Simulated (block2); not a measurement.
**DMRG/ANO-RCC-MB run of SiH2F (SMILES F[SiH2])**

Aim: the energy change on altering one bond length of SiH2F at DMRG/ANO-RCC-MB, from 2 runs. 

Program for the calculation: block2 0.5.4.

2 further runs of the same task are left out: 1 that didn't finish, 1 set aside as unsound or not needed.

## Step 1: The structure to begin with

SiH2F: 4 atoms, total charge 0, spin state doublet. SMILES: `F[SiH2]`. The shape is that of a GFN2-xTB optimisation.

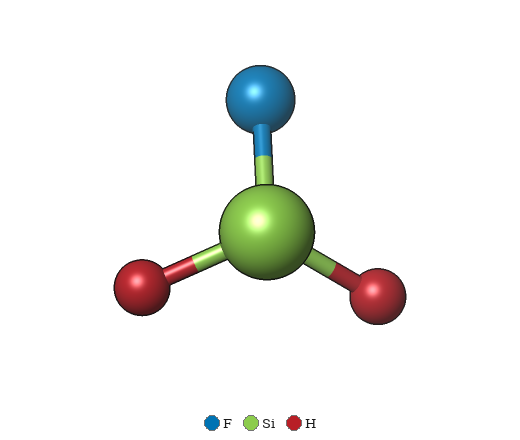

Viewed from a chosen angle; fluorine blue, silicon green, hydrogen red.

## Step 2: The energy at DMRG/ANO-RCC-MB

make_fcidump.py

```python
from pyscf import ao2mo, cc, dft, gto, mcscf, mp, scf
from pyscf.tools import fcidump

geom = """
F      1.205590     0.647540    -0.425510
Si    -0.122150    -0.264920    -0.246870
H     -1.219930     0.678520    -0.261640
H      0.136490    -1.061140     0.934020
"""
mol = gto.M(
    atom=geom,
    basis="ano-rcc-mb",
    spin=1,
    verbose=3,
)
print("basis functions         : %d" % (mol.nao))
mf = scf.ROHF(mol)
mf.conv_tol = 1e-10
mf.max_cycle = 200
mf.kernel()
if not mf.converged:
    mf = mf.newton().run(mf.mo_coeff, mf.mo_occ)
print(f"E(SCF)                  : {mf.e_tot:.10f}")
ref = scf.UHF(mol).run(mf.make_rdm1(), conv_tol=1e-10)
pt = mp.MP2(ref, frozen=6).run()
mycc = cc.CCSD(ref, frozen=6)
mycc.max_cycle = 150
mycc.kernel()
print("MP2 total energy        : %.10f" % (pt.e_tot))
if mycc.converged:
    print("E(CCSD)                 : %.10f" % (mycc.e_tot))
    print("CCSD(T) total energy    : %.10f" % (mycc.e_tot + mycc.ccsd_t()))
ks = dft.UKS(mol, xc="r2scan").set(conv_tol=1e-9, verbose=3).run(mf.make_rdm1())
if ks.converged:
    print(f"E(r2SCAN)               : {ks.e_tot:.8f}")
ks = dft.UKS(mol, xc="camb3lyp").set(conv_tol=1e-9, verbose=3).run(mf.make_rdm1())
if ks.converged:
    print("E(CAM-B3LYP)            : %.8f" % (ks.e_tot))
ks = dft.UKS(mol, xc="pbe").set(conv_tol=1e-9, verbose=3).run(mf.make_rdm1())
if ks.converged:
    print(f"E(PBE)                  : {ks.e_tot:.8f}")
ks = dft.UKS(mol, xc="lda,vwn5").set(conv_tol=1e-9, verbose=3).run(mf.make_rdm1())
if ks.converged:
    print(f"E(SVWN5)                : {ks.e_tot:.8f}")
occ_no, mo = mcscf.addons.make_natural_orbitals(mp.MP2(mf.to_uhf(), frozen=6).run())
mf.mo_coeff = mo
cas = mcscf.CASCI(mf, 10, 13)
h1, ecore = cas.get_h1eff()
fcidump.from_integrals("FCIDUMP", h1, cas.get_h2eff(), 10, 13, nuc=ecore, ms=1)
ci = mcscf.CASCI(mf, 10, (7, 6))
ci.fix_spin_(ss=0.75)
ci.fcisolver.conv_tol = 1e-10
ci.fcisolver.max_cycle = 200
ci.kernel()
print("FCI energy              : %.10f" % (ci.e_tot))
```

input.conf

```
sym c1
orbitals FCIDUMP
nelec 13
spin 1
irrep 1
occ 2 2 2 2 2 2 1 0 0 0
cbias 0.1
schedule
0 50 1E-08 1E-04
3 75 1E-08 1E-04
5 100 1E-08 1E-05
8 100 1E-09 0.0
end
maxiter 14
sweep_tol 1E-07
fiedler
mem 1g
num_thrds 1
prefix ./tmp
outputlevel 2
```

Started as:

```bash
$ python make_fcidump.py && block2main input.conf
```

Standard output:

```text
$ python make_fcidump.py
basis functions         : 16
converged SCF energy = -389.270244384345
E(SCF)                  : -389.2702443843
converged SCF energy = -389.270492952469  <S^2> = 0.75119284  2S+1 = 2.0011925
E(UMP2) = -389.309344530626  E_corr = -0.0388515781567648
E(SCS-UMP2) = -389.313135983742  E_corr = -0.0426430312733464
E(UCCSD) = -389.3234936635268  E_corr = -0.05300071105801692
MP2 total energy        : -389.3093445306
E(CCSD)                 : -389.3234936635
UCCSD(T) correction = -0.00204530788139397
CCSD(T) total energy    : -389.3255389714
converged SCF energy = -390.224642249836  <S^2> = 0.75035959  2S+1 = 2.0003596
E(r2SCAN)               : -390.22464225
converged SCF energy = -390.272215769817  <S^2> = 0.75038161  2S+1 = 2.0003816
E(CAM-B3LYP)            : -390.27221577
converged SCF energy = -390.048680047163  <S^2> = 0.75020926  2S+1 = 2.0002093
E(PBE)                  : -390.04868005
converged SCF energy = -388.465480916114  <S^2> = 0.75014281  2S+1 = 2.0001428
E(SVWN5)                : -388.46548092
E(UMP2) = -389.309108768776  E_corr = -0.0388643844312919
E(SCS-UMP2) = -389.312844316289  E_corr = -0.04259993194424
CASCI E = -389.325962195854  E(CI) = -44.1402468283314  S^2 = 0.7500000
FCI energy              : -389.3259621959

$ block2main input.conf

********************************** INPUT START **********************************
sym                                                             c1
orbitals                                                   FCIDUMP
nelec                                                           13
spin                                                             1
irrep                                                            1
occ                                            2 2 2 2 2 2 1 0 0 0
cbias                                                          0.1
maxiter                                                         14
sweep_tol                                                    1E-07
fiedler
mem                                                             1g
num_thrds                                                        1
prefix                                                       ./tmp
outputlevel                                                      2
schedule                  Sweep   0-   2 : Mmps =    50 Noise =    0.0001 DavTol =     1e-08
                          Sweep   3-   4 : Mmps =    75 Noise =    0.0001 DavTol =     1e-08
                          Sweep   5-   7 : Mmps =   100 Noise =     1e-05 DavTol =     1e-08
                          Sweep   8-  13 : Mmps =   100 Noise =         0 DavTol =     1e-09
********************************** INPUT END   **********************************

SPIN ADAPTED - REAL DOMAIN - DOUBLE PREC
qc mpo type =  QCTypes.Conventional
 UseMainStack = 0 MinDiskUsage = 1 MinMemUsage = 0 IBuf = 0 OBuf = 0
 FPCompression: prec = 1.00e-16 chunk = 1024
 IMain = 0 B / 66.8 MB DMain = 0 B / 343 MB ISeco = 0 B / 28.6 MB DSeco = 0 B / 515 MB
 OpenMP = 1 TBB = 0 BLIS = 0 MKL = NONE  SeqType = Tasked AlignType = None MKLIntLen = 4
 THREADING = 2 layers : Global | Operator BatchedGEMM
 NUMBER : Global = 1 Operator = 1 Quanta = 0 MKL = 1
 COMPLEX = 1 SINGLE-PREC = 1 KSYMM = 0
using fiedler reorder =  [8 9 6 4 7 3 5 2 0 1]
read integral finished 0.007531034993007779
integral sym error =            0
MinMPOMemUsage =  False
MPS =  CCRRRRRRRR 0 2 < N=13 S=1/2 PG=0 >
GS INIT MPS BOND DIMS =       1     3    10    35    57    60    57    56    15     4     1
pre-mpo memory usage =  154 MB
build mpo start ...
build mpo finished ... Tread = 0.000 Twrite = 0.000 T = 0.009
simpl mpo start ...
simpl mpo finished ... Tread = 0.000 Twrite = 0.000 T = 0.025
GS MPO BOND DIMS =      15    22    33    48    67    48    33    22    15     1
build 1pdm mpo 0.07379227201454341
build identity mpo 0.0750731109874323
memory usage =  161 MB
para mpo finished 0.0758244349854067
Environment initialization | Nsites =    10 | Center =     0
 INIT-R <-- Site =    7 ..  Bmem =   248 B Rmem =   248 B T = 0.00
 INIT-R <-- Site =    6 ..  Bmem = 2.98 KB Rmem = 2.98 KB T = 0.00
 INIT-R <-- Site =    5 ..  Bmem = 43.6 KB Rmem = 43.6 KB T = 0.00
 INIT-R <-- Site =    4 ..  Bmem =  694 KB Rmem =  374 KB T = 0.02
 INIT-R <-- Site =    3 ..  Bmem = 2.17 MB Rmem =  230 KB T = 0.02
 INIT-R <-- Site =    2 ..  Bmem = 1.86 MB Rmem =  143 KB T = 0.01
 INIT-R <-- Site =    1 ..  Bmem = 1.16 MB Rmem =  107 KB T = 0.01
 INIT-R <-- Site =    0 ..  Bmem =  784 KB Rmem = 6.55 KB T = 0.01
Time init sweep =        0.070 | MaxBmem = 2.17 MB | MaxRmem =  230 KB
 | Tread = 0.000 | Twrite = 0.003 | Tfpread = 0.000 | Tfpwrite = 0.002 | data = 837 KB | cpsd = 665 KB | Tasync = 0.000

env init finished 0.1485341100487858

[... 3 lines left out ...]
 --> Site =    2-   3 .. Mmps =   35 Ndav =  22 E =   -389.0984670320 Error = 0.00e+00 FLOPS = 9.36e+08 Tdav = 0.06 T = 0.08
[... 2 lines left out ...]
 --> Site =    5-   6 .. Mmps =   50 Ndav =  11 E =   -389.3235784140 Error = 3.90e-06 FLOPS = 9.37e+08 Tdav = 0.04 T = 0.07
[... 2 lines left out ...]
 --> Site =    8-   9 .. Mmps =   17 Ndav =   1 E =   -389.3235744980 Error = 8.97e-15 FLOPS = 3.43e+08 Tdav = 0.00 T = 0.01
[... 11 lines left out ...]
 <-- Site =    6-   7 .. Mmps =   30 Ndav =   2 E =   -389.3235746109 Error = 0.00e+00 FLOPS = 5.99e+08 Tdav = 0.00 T = 0.02
[... 2 lines left out ...]
 <-- Site =    3-   4 .. Mmps =   50 Ndav =   7 E =   -389.3258787306 Error = 5.93e-05 FLOPS = 1.60e+09 Tdav = 0.08 T = 0.12
[... 2 lines left out ...]
 <-- Site =    0-   1 .. Mmps =   18 Ndav =   1 E =   -389.3257330377 Error = 2.66e-15 FLOPS = 3.64e+08 Tdav = 0.00 T = 0.01
[... 11 lines left out ...]
 --> Site =    2-   3 .. Mmps =   35 Ndav =   4 E =   -389.3257450280 Error = 0.00e+00 FLOPS = 1.04e+09 Tdav = 0.01 T = 0.03
[... 2 lines left out ...]
 --> Site =    5-   6 .. Mmps =   50 Ndav =   4 E =   -389.3256679788 Error = 4.99e-06 FLOPS = 1.05e+09 Tdav = 0.02 T = 0.05
[... 2 lines left out ...]
 --> Site =    8-   9 .. Mmps =   18 Ndav =   1 E =   -389.3256608219 Error = 2.37e-15 FLOPS = 3.42e+08 Tdav = 0.00 T = 0.01
[... 11 lines left out ...]
 <-- Site =    6-   7 .. Mmps =   30 Ndav =   3 E =   -389.3256611381 Error = 0.00e+00 FLOPS = 6.52e+08 Tdav = 0.00 T = 0.02
[... 2 lines left out ...]
 <-- Site =    3-   4 .. Mmps =   75 Ndav =   6 E =   -389.3259437889 Error = 1.54e-05 FLOPS = 1.83e+09 Tdav = 0.11 T = 0.16
[... 2 lines left out ...]
 <-- Site =    0-   1 .. Mmps =   18 Ndav =   1 E =   -389.3259065833 Error = 3.44e-15 FLOPS = 5.61e+08 Tdav = 0.00 T = 0.01
[... 11 lines left out ...]
 --> Site =    2-   3 .. Mmps =   35 Ndav =   2 E =   -389.3259065947 Error = 0.00e+00 FLOPS = 1.23e+09 Tdav = 0.01 T = 0.03
[... 2 lines left out ...]
 --> Site =    5-   6 .. Mmps =   75 Ndav =   4 E =   -389.3258743687 Error = 1.50e-06 FLOPS = 1.25e+09 Tdav = 0.03 T = 0.08
[... 2 lines left out ...]
 --> Site =    8-   9 .. Mmps =   18 Ndav =   1 E =   -389.3258717390 Error = 2.01e-15 FLOPS = 4.59e+08 Tdav = 0.00 T = 0.01
[... 11 lines left out ...]
 <-- Site =    6-   7 .. Mmps =   30 Ndav =   2 E =   -389.3258717900 Error = 0.00e+00 FLOPS = 8.40e+08 Tdav = 0.00 T = 0.02
[... 2 lines left out ...]
 <-- Site =    3-   4 .. Mmps =  100 Ndav =   5 E =   -389.3259583937 Error = 2.92e-06 FLOPS = 1.84e+09 Tdav = 0.14 T = 0.20
[... 2 lines left out ...]
 <-- Site =    0-   1 .. Mmps =   18 Ndav =   1 E =   -389.3259502797 Error = 4.19e-15 FLOPS = 6.34e+08 Tdav = 0.00 T = 0.01
[... 11 lines left out ...]
 --> Site =    2-   3 .. Mmps =   35 Ndav =   1 E =   -389.3259502797 Error = 0.00e+00 FLOPS = 1.20e+09 Tdav = 0.01 T = 0.03
 --> Site =    3-   4 .. Mmps =  100 Ndav =   5 E =   -389.3259583965 Error = 6.09e-07 FLOPS = 1.98e+09 Tdav = 0.13 T = 0.17
 --> Site =    4-   5 .. Mmps =  100 Ndav =   4 E =   -389.3259596877 Error = 4.74e-06 FLOPS = 2.28e+09 Tdav = 0.20 T = 0.27
 --> Site =    5-   6 .. Mmps =  100 Ndav =   4 E =   -389.3259481472 Error = 1.05e-07 FLOPS = 1.52e+09 Tdav = 0.05 T = 0.13
 --> Site =    6-   7 .. Mmps =  100 Ndav =   2 E =   -389.3259479744 Error = 1.65e-09 FLOPS = 9.87e+08 Tdav = 0.01 T = 0.05
 --> Site =    7-   8 .. Mmps =   84 Ndav =   2 E =   -389.3259479761 Error = 1.08e-14 FLOPS = 7.71e+08 Tdav = 0.00 T = 0.03
 --> Site =    8-   9 .. Mmps =   18 Ndav =   1 E =   -389.3259479761 Error = 2.63e-15 FLOPS = 5.42e+08 Tdav = 0.00 T = 0.01
[... 8 lines left out ...]
Sweep =    7 | Direction = backward | Bond dimension =  100 | Noise =  1.00e-05 | Dav threshold =  1.00e-08
 <-- Site =    8-   9 .. Mmps =    3 Ndav =   1 E =   -389.3259479761 Error = 0.00e+00 FLOPS = 4.90e+08 Tdav = 0.00 T = 0.00
 <-- Site =    7-   8 .. Mmps =   10 Ndav =   1 E =   -389.3259479761 Error = 0.00e+00 FLOPS = 7.11e+08 Tdav = 0.00 T = 0.01
 <-- Site =    6-   7 .. Mmps =   34 Ndav =   1 E =   -389.3259479761 Error = 0.00e+00 FLOPS = 9.87e+08 Tdav = 0.00 T = 0.03
 <-- Site =    5-   6 .. Mmps =   96 Ndav =   3 E =   -389.3259481500 Error = 2.25e-14 FLOPS = 1.48e+09 Tdav = 0.04 T = 0.08
 <-- Site =    4-   5 .. Mmps =  100 Ndav =   5 E =   -389.3259608635 Error = 4.20e-07 FLOPS = 2.31e+09 Tdav = 0.27 T = 0.38
 <-- Site =    3-   4 .. Mmps =  100 Ndav =   4 E =   -389.3259602151 Error = 3.04e-06 FLOPS = 1.96e+09 Tdav = 0.10 T = 0.17
 <-- Site =    2-   3 .. Mmps =  100 Ndav =   3 E =   -389.3259521047 Error = 3.20e-08 FLOPS = 1.33e+09 Tdav = 0.02 T = 0.06
 <-- Site =    1-   2 .. Mmps =   92 Ndav =   1 E =   -389.3259521046 Error = 2.54e-14 FLOPS = 8.67e+08 Tdav = 0.00 T = 0.03
 <-- Site =    0-   1 .. Mmps =   18 Ndav =   1 E =   -389.3259521046 Error = 3.36e-15 FLOPS = 6.21e+08 Tdav = 0.00 T = 0.01
Time elapsed =      4.375 | E =    -389.3259608635 | DE = -1.18e-06 | DW = 3.04089e-06
Time sweep =        0.765 | 873 MFLOP/SWP
 | Dmem = 1.43 MB (12%) | Imem = 70.0 KB (97%) | Hmem = 8.47 MB | Wmem = 92.2 KB | Pmem = 771 KB
 | Tread = 0.005 | Twrite = 0.007 | Tfpread = 0.004 | Tfpwrite = 0.005 | Tmporead = 0.000
 | data = 2.74 MB | cpsd = 2.07 MB | Tasync = 0.000
 | Trot = 0.022 | Tctr = 0.001 | Tint = 0.001 | Tmid = 0.010 | Tdctr = 0.001 | Tdiag = 0.012 | Tinfo = 0.015
 | Teff = 0.141 | Tprt = 0.090 | Teig = 0.439 | Tblk = 0.704 | Tmve = 0.060 | Tdm = 0.004 | Tsplt = 0.014 | Tsvd = 0.000 | Torth = 0.000

Sweep =    8 | Direction =  forward | Bond dimension =  100 | Noise =  0.00e+00 | Dav threshold =  1.00e-09
 --> Site =    0-   1 .. Mmps =    3 Ndav =   1 E =   -389.3259521046 Error = 0.00e+00 FLOPS = 5.65e+08 Tdav = 0.00 T = 0.00
 --> Site =    1-   2 .. Mmps =   10 Ndav =   1 E =   -389.3259521046 Error = 0.00e+00 FLOPS = 8.68e+08 Tdav = 0.00 T = 0.01
 --> Site =    2-   3 .. Mmps =   35 Ndav =   2 E =   -389.3259521057 Error = 0.00e+00 FLOPS = 1.38e+09 Tdav = 0.01 T = 0.03
 --> Site =    3-   4 .. Mmps =  100 Ndav =   6 E =   -389.3259602156 Error = 2.72e-07 FLOPS = 1.98e+09 Tdav = 0.15 T = 0.18
 --> Site =    4-   5 .. Mmps =  100 Ndav =   5 E =   -389.3259611898 Error = 2.45e-06 FLOPS = 2.30e+09 Tdav = 0.27 T = 0.33
 --> Site =    5-   6 .. Mmps =  100 Ndav =   4 E =   -389.3259516454 Error = 3.22e-10 FLOPS = 1.50e+09 Tdav = 0.06 T = 0.13
 --> Site =    6-   7 .. Mmps =   51 Ndav =   1 E =   -389.3259516434 Error = 4.68e-17 FLOPS = 1.04e+09 Tdav = 0.01 T = 0.04
 --> Site =    7-   8 .. Mmps =   15 Ndav =   1 E =   -389.3259516434 Error = 2.30e-16 FLOPS = 5.17e+08 Tdav = 0.00 T = 0.02
 --> Site =    8-   9 .. Mmps =    4 Ndav =   1 E =   -389.3259516434 Error = 2.18e-16 FLOPS = 6.68e+07 Tdav = 0.00 T = 0.01
Time elapsed =      5.129 | E =    -389.3259611898 | DE = -3.26e-07 | DW = 2.45121e-06
Time sweep =        0.755 | 0.98 GFLOP/SWP
 | Dmem = 1.56 MB (11%) | Imem = 70.3 KB (97%) | Hmem = 8.48 MB | Wmem = 92.7 KB | Pmem = 0 B
 | Tread = 0.006 | Twrite = 0.005 | Tfpread = 0.005 | Tfpwrite = 0.004 | Tmporead = 0.000
 | data = 2.18 MB | cpsd = 1.59 MB | Tasync = 0.000
 | Trot = 0.019 | Tctr = 0.008 | Tint = 0.003 | Tmid = 0.014 | Tdctr = 0.003 | Tdiag = 0.012 | Tinfo = 0.018
 | Teff = 0.142 | Tprt = 0.000 | Teig = 0.510 | Tblk = 0.683 | Tmve = 0.071 | Tdm = 0.000 | Tsplt = 0.012 | Tsvd = 0.000 | Torth = 0.000

Sweep =    9 | Direction = backward | Bond dimension =  100 | Noise =  0.00e+00 | Dav threshold =  1.00e-09
 <-- Site =    8-   9 .. Mmps =    3 Ndav =   1 E =   -389.3259516434 Error = 0.00e+00 FLOPS = 6.89e+07 Tdav = 0.00 T = 0.00
 <-- Site =    7-   8 .. Mmps =   10 Ndav =   1 E =   -389.3259516434 Error = 0.00e+00 FLOPS = 5.20e+08 Tdav = 0.00 T = 0.01
 <-- Site =    6-   7 .. Mmps =   33 Ndav =   1 E =   -389.3259516434 Error = 2.92e-28 FLOPS = 1.16e+09 Tdav = 0.01 T = 0.03
 <-- Site =    5-   6 .. Mmps =   80 Ndav =   2 E =   -389.3259516455 Error = 6.08e-16 FLOPS = 1.44e+09 Tdav = 0.03 T = 0.07
 <-- Site =    4-   5 .. Mmps =  100 Ndav =   6 E =   -389.3259606253 Error = 3.86e-07 FLOPS = 2.30e+09 Tdav = 0.29 T = 0.35
 <-- Site =    3-   4 .. Mmps =  100 Ndav =   4 E =   -389.3259597808 Error = 2.84e-06 FLOPS = 1.97e+09 Tdav = 0.10 T = 0.14
 <-- Site =    2-   3 .. Mmps =   56 Ndav =   4 E =   -389.3259517590 Error = 2.38e-17 FLOPS = 1.38e+09 Tdav = 0.02 T = 0.05
 <-- Site =    1-   2 .. Mmps =   15 Ndav =   1 E =   -389.3259517590 Error = 4.39e-17 FLOPS = 6.29e+08 Tdav = 0.00 T = 0.02
 <-- Site =    0-   1 .. Mmps =    4 Ndav =   1 E =   -389.3259517590 Error = 3.26e-16 FLOPS = 4.54e+07 Tdav = 0.00 T = 0.01
Time elapsed =      5.804 | E =    -389.3259606253 | DE = 5.65e-07 | DW = 2.83676e-06
Time sweep =        0.675 | 921 MFLOP/SWP
 | Dmem = 1.08 MB (15%) | Imem = 72.7 KB (97%) | Hmem = 6.42 MB | Wmem = 88.1 KB | Pmem = 0 B
 | Tread = 0.004 | Twrite = 0.005 | Tfpread = 0.004 | Tfpwrite = 0.004 | Tmporead = 0.000
 | data = 2.05 MB | cpsd = 1.48 MB | Tasync = 0.000
 | Trot = 0.017 | Tctr = 0.001 | Tint = 0.001 | Tmid = 0.009 | Tdctr = 0.001 | Tdiag = 0.012 | Tinfo = 0.015
 | Teff = 0.134 | Tprt = 0.000 | Teig = 0.461 | Tblk = 0.622 | Tmve = 0.052 | Tdm = 0.000 | Tsplt = 0.010 | Tsvd = 0.000 | Torth = 0.000

Sweep =   10 | Direction =  forward | Bond dimension =  100 | Noise =  0.00e+00 | Dav threshold =  1.00e-09
 --> Site =    0-   1 .. Mmps =    3 Ndav =   1 E =   -389.3259517590 Error = 0.00e+00 FLOPS = 7.53e+07 Tdav = 0.00 T = 0.00
 --> Site =    1-   2 .. Mmps =   10 Ndav =   1 E =   -389.3259517590 Error = 0.00e+00 FLOPS = 6.24e+08 Tdav = 0.00 T = 0.01
 --> Site =    2-   3 .. Mmps =   35 Ndav =   1 E =   -389.3259517590 Error = 0.00e+00 FLOPS = 1.32e+09 Tdav = 0.01 T = 0.03
 --> Site =    3-   4 .. Mmps =  100 Ndav =   6 E =   -389.3259597810 Error = 2.72e-07 FLOPS = 1.99e+09 Tdav = 0.15 T = 0.18
 --> Site =    4-   5 .. Mmps =  100 Ndav =   5 E =   -389.3259606251 Error = 2.36e-06 FLOPS = 2.30e+09 Tdav = 0.24 T = 0.29
 --> Site =    5-   6 .. Mmps =  100 Ndav =   4 E =   -389.3259516456 Error = 3.25e-10 FLOPS = 1.52e+09 Tdav = 0.06 T = 0.12
 --> Site =    6-   7 .. Mmps =   51 Ndav =   1 E =   -389.3259516436 Error = 8.29e-17 FLOPS = 1.04e+09 Tdav = 0.01 T = 0.04
 --> Site =    7-   8 .. Mmps =   15 Ndav =   1 E =   -389.3259516436 Error = 3.63e-17 FLOPS = 5.21e+08 Tdav = 0.00 T = 0.02
 --> Site =    8-   9 .. Mmps =    4 Ndav =   1 E =   -389.3259516436 Error = 2.24e-16 FLOPS = 6.42e+07 Tdav = 0.00 T = 0.01
Time elapsed =      6.509 | E =    -389.3259606251 | DE = 1.84e-10 | DW = 2.36402e-06
Time sweep =        0.705 | 932 MFLOP/SWP
 | Dmem = 1.55 MB (11%) | Imem = 72.7 KB (97%) | Hmem = 6.42 MB | Wmem = 88.1 KB | Pmem = 0 B
 | Tread = 0.005 | Twrite = 0.005 | Tfpread = 0.005 | Tfpwrite = 0.004 | Tmporead = 0.000
 | data = 2.18 MB | cpsd = 1.58 MB | Tasync = 0.000
 | Trot = 0.019 | Tctr = 0.005 | Tint = 0.003 | Tmid = 0.014 | Tdctr = 0.003 | Tdiag = 0.012 | Tinfo = 0.018
 | Teff = 0.135 | Tprt = 0.000 | Teig = 0.475 | Tblk = 0.637 | Tmve = 0.067 | Tdm = 0.000 | Tsplt = 0.012 | Tsvd = 0.000 | Torth = 0.000

Final canonical form =  LLLLLLLLLC 8
DMRG Energy = -389.325960625069968
```

Wall time 23 s (1 thread of Arm Neoverse N1, shared host); peak memory 0.18 GiB.

(Part 1 of 2 ends here.)
